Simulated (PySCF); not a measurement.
**CH3NSeSi: geometry relaxation**

The run: geometry relaxation of CH3NSeSi. Method and program: PBE0-D3(BJ)/def2-SVP geometry optimisation, gas phase (PySCF 2.14.0).

It belongs to a series of runs on one base structure; here: H on Si replaced by CN.

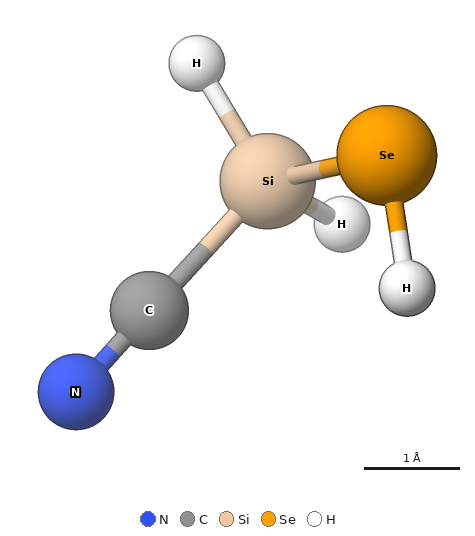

Fig. 1: The starting structure (ball-and-stick view, seen at a tilt). Bond lengths as drawn: C–N 1.18 Å, C–Si 1.88 Å, H–Se 1.44 Å, H–Si 1.46 to 1.47 Å and Se–Si 2.23 Å.

### Results in brief

| quantity | value |
| --- | --- |
| outcome | converged |
| total energy | −2784.747505 hartree |
| dipole moment | 3.00 D |
| point group | C1 |
| hardware | 1 CPU thread, shared host |
| wall time | 49 s |
| peak memory | 0.39 GiB |

### Input
```
{"job": {"xc": "PBE0", "basis": "def2-SVP", "d3": "d3bj", "grid": 1, "shake": 0.01, "kind": "geom"}, "charge": 0, "multiplicity": 1}
N      2.054730    -1.562260     0.193140
C      1.285730    -0.673150     0.118760
Si     0.037350     0.726210    -0.005620
Se    -1.879480    -0.142370    -0.755020
H      0.511590     1.651350    -1.030490
H     -0.091050     1.285750     1.344850
H     -1.884920    -1.314630     0.084450
```

The first line tells a small driver script what to run in PySCF; the rest is the geometry in Å.

Launch command:
```bash
OMP_NUM_THREADS=1 python <driver script> task.json out
```

### Log
```
step   0  E = -2784.74398448  max force = 0.030985
step   1  E = -2784.74617470  max force = 0.007201
step   2  E = -2784.74670837  max force = 0.002782
step   3  E = -2784.74722697  max force = 0.003289
step   4  E = -2784.74735849  max force = 0.002460
step   5  E = -2784.74745913  max force = 0.000458
step   6  E = -2784.74748360  max force = 0.000727
step   7  E = -2784.74749726  max force = 0.000616
step   8  E = -2784.74750524  max force = 0.000426
optimisation converged
```

### Trajectory as extended XYZ (Å, eV, eV/Å), 9 frames, from step=0 to step=8
```
7
Properties=species:S:1:pos:R:3:forces:R:3 step=0 energy=-75776.74353
N     2.0547   -1.5623    0.1931   -1.4048   1.5933  -0.1253
C     1.2857   -0.6732    0.1188    1.2558  -1.2676   0.1101
Si    0.0374    0.7262   -0.0056    0.4465  -0.9509   0.3053
Se   -1.8795   -0.1424   -0.7550   -0.6635   0.3886  -0.8649
H     0.5116    1.6514   -1.0305    0.1289   0.4247  -0.2382
H    -0.0911    1.2857    1.3449    0.1064   0.2716   0.2979
H    -1.8849   -1.3146    0.0844    0.1307  -0.4598   0.5152
7
Properties=species:S:1:pos:R:3:forces:R:3 step=1 energy=-75776.80313
N     2.2233   -1.3984    0.2225   -0.3703   0.1243  -0.0350
C     1.3183   -0.6750    0.1220    0.2243  -0.0198  -0.0236
Si    0.0045    0.6465   -0.0106    0.2061  -0.1949   0.0421
Se   -1.9648   -0.1431   -0.8012   -0.0164  -0.1423  -0.0498
H     0.4963    1.6111   -1.0211   -0.0119   0.1276  -0.0202
H    -0.0808    1.2433    1.3451   -0.0222   0.0402   0.0488
H    -1.9631   -1.3136    0.0934   -0.0096   0.0650   0.0378
7
Properties=species:S:1:pos:R:3:forces:R:3 step=2 energy=-75776.81765
N     2.1942   -1.4197    0.2093   -0.0518  -0.1160  -0.0047
C     1.3131   -0.6720    0.1121    0.0518   0.1431  -0.0316
Si    0.0136    0.6515   -0.0147    0.0353  -0.0232   0.0196
Se   -1.9416   -0.1714   -0.8155    0.0072  -0.0649  -0.0573
H     0.4949    1.6406   -1.0140   -0.0268   0.0301   0.0283
H    -0.0926    1.2432    1.3456   -0.0040   0.0023  -0.0022
H    -1.9476   -1.3013    0.1273   -0.0116   0.0286   0.0478
7
Properties=species:S:1:pos:R:3:forces:R:3 step=3 energy=-75776.83176
N     2.1483   -1.4662    0.1772    0.0750  -0.1691  -0.0006
C     1.3175   -0.6633    0.0909    0.0644   0.1516   0.0080
Si    0.0280    0.6609   -0.0202   -0.1672   0.0843  -0.0198
Se   -1.8903   -0.2297   -0.8509    0.0366   0.0207  -0.0142
H     0.4842    1.6907   -0.9927   -0.0030  -0.0484   0.0236
H    -0.1192    1.2368    1.3450    0.0154  -0.0415  -0.0183
H    -1.9346   -1.2582    0.2006   -0.0212   0.0023   0.0213
7
Properties=species:S:1:pos:R:3:forces:R:3 step=4 energy=-75776.83534
N     2.1459   -1.4765    0.1632    0.0515  -0.0970  -0.0039
C     1.3331   -0.6541    0.0837    0.0481   0.1032   0.0177
Si    0.0300    0.6607   -0.0214   -0.1265   0.0348  -0.0264
Se   -1.8708   -0.2527   -0.8675    0.0354   0.0354   0.0037
H     0.4783    1.7023   -0.9830    0.0026  -0.0382   0.0053
H    -0.1312    1.2233    1.3467    0.0075  -0.0375  -0.0049
H    -1.9513   -1.2322    0.2283   -0.0186  -0.0006   0.0085
7
Properties=species:S:1:pos:R:3:forces:R:3 step=5 energy=-75776.83808
N     2.1638   -1.4732    0.1494    0.0069   0.0156  -0.0058
C     1.3621   -0.6378    0.0781    0.0055   0.0040   0.0145
Si    0.0292    0.6534   -0.0220   -0.0110  -0.0236  -0.0160
Se   -1.8531   -0.2741   -0.8864    0.0147   0.0197   0.0116
H     0.4703    1.7049   -0.9732    0.0009  -0.0032  -0.0101
H    -0.1467    1.1945    1.3514   -0.0072  -0.0161   0.0102
H    -1.9918   -1.1968    0.2527   -0.0099   0.0035  -0.0043
7
Properties=species:S:1:pos:R:3:forces:R:3 step=6 energy=-75776.83875
N     2.1820   -1.4627    0.1469   -0.0012   0.0374  -0.0045
C     1.3757   -0.6314    0.0781   -0.0152  -0.0274   0.0058
Si    0.0285    0.6465   -0.0218    0.0290  -0.0183  -0.0034
Se   -1.8501   -0.2774   -0.8932    0.0025   0.0012   0.0020
H     0.4674    1.7012   -0.9703   -0.0024   0.0076  -0.0050
H    -0.1543    1.1776    1.3544   -0.0082  -0.0050   0.0083
H    -2.0153   -1.1829    0.2561   -0.0045   0.0046  -0.0031
7
Properties=species:S:1:pos:R:3:forces:R:3 step=7 energy=-75776.83912
N     2.2002   -1.4501    0.1458    0.0036   0.0284  -0.0024
C     1.3847   -0.6278    0.0787   -0.0236  -0.0317  -0.0015
Si    0.0282    0.6398   -0.0213    0.0310   0.0016   0.0044
Se   -1.8483   -0.2795   -0.8993   -0.0030  -0.0114  -0.0062
H     0.4650    1.6983   -0.9670   -0.0026   0.0087   0.0030
H    -0.1620    1.1632    1.3570   -0.0047   0.0004   0.0029
H    -2.0339   -1.1729    0.2561   -0.0008   0.0040  -0.0003
7
Properties=species:S:1:pos:R:3:forces:R:3 step=8 energy=-75776.83933
N     2.2165   -1.4374    0.1445    0.0089   0.0109  -0.0005
C     1.3907   -0.6255    0.0791   -0.0197  -0.0219  -0.0048
Si    0.0278    0.6343   -0.0205    0.0136   0.0162   0.0058
Se   -1.8452   -0.2843   -0.9065   -0.0030  -0.0146  -0.0086
H     0.4627    1.6980   -0.9617   -0.0005   0.0054   0.0079
H    -0.1708    1.1508    1.3595   -0.0010   0.0018  -0.0008
H    -2.0479   -1.1649    0.2557    0.0016   0.0022   0.0009
```

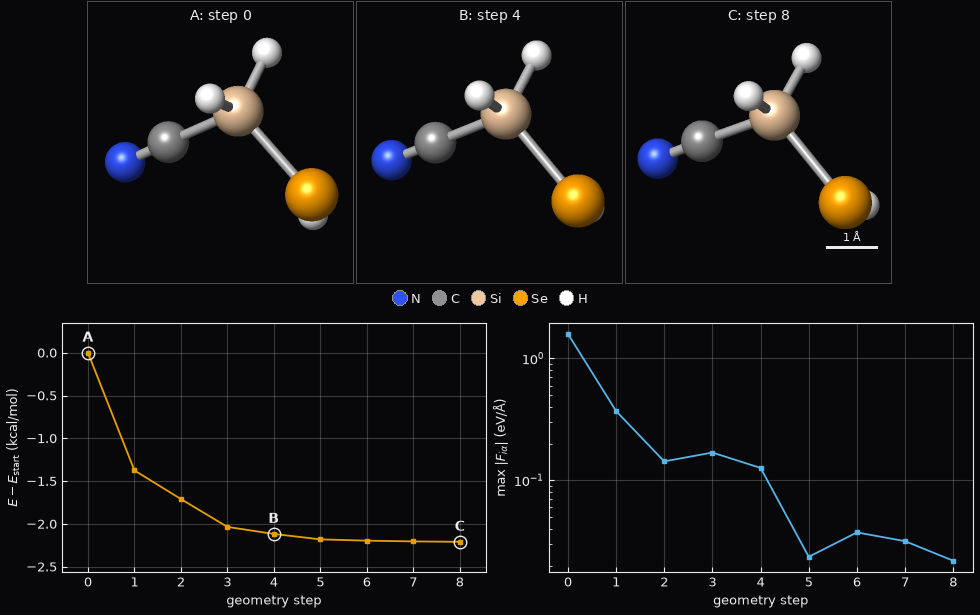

Fig. 2: Frames of the relaxation (ball-and-stick view, seen at a tilt) above the curves, on which the letters mark them (steps are counted from 0).

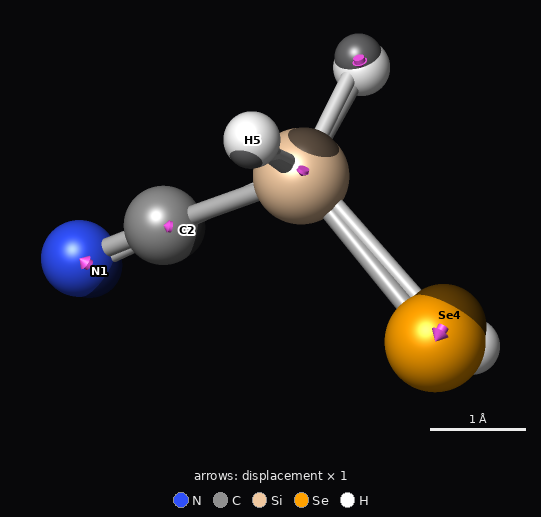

Fig. 3: Start (faint) and end (solid) with the displacements as pink arrows, at true length (ball-and-stick view, seen at a tilt). The two geometries are laid on each other by the best rigid fit. The largest move after the best rigid fit is that of H7, 0.34 Å. Largest moves by element: H 0.34 Å, Se 0.19 Å, N 0.14 Å, Si 0.10 Å, C 0.09 Å. Among the contacts that change: Si3–Se4 2.234 → 2.267 Å, Se4–H7 1.442 → 1.472 Å, Si3–H5 1.460 → 1.485 Å, C2–Si3 1.879 → 1.859 Å. Among the angles that change: Si3–Se4–H7 97.1° → 92.7°, H5–Si3–H6 115.6° → 112.2°, C2–Si3–Se4 107.6° → 110.6°. The energy falls by 2.21 kcal/mol in 8 geometry steps. The largest force component goes from 1.6 to 0.022 eV/Å. (Atoms are counted from 1 in the order of the input.)

Hardware used: one thread of Arm Neoverse N1. The machine was shared with other jobs.
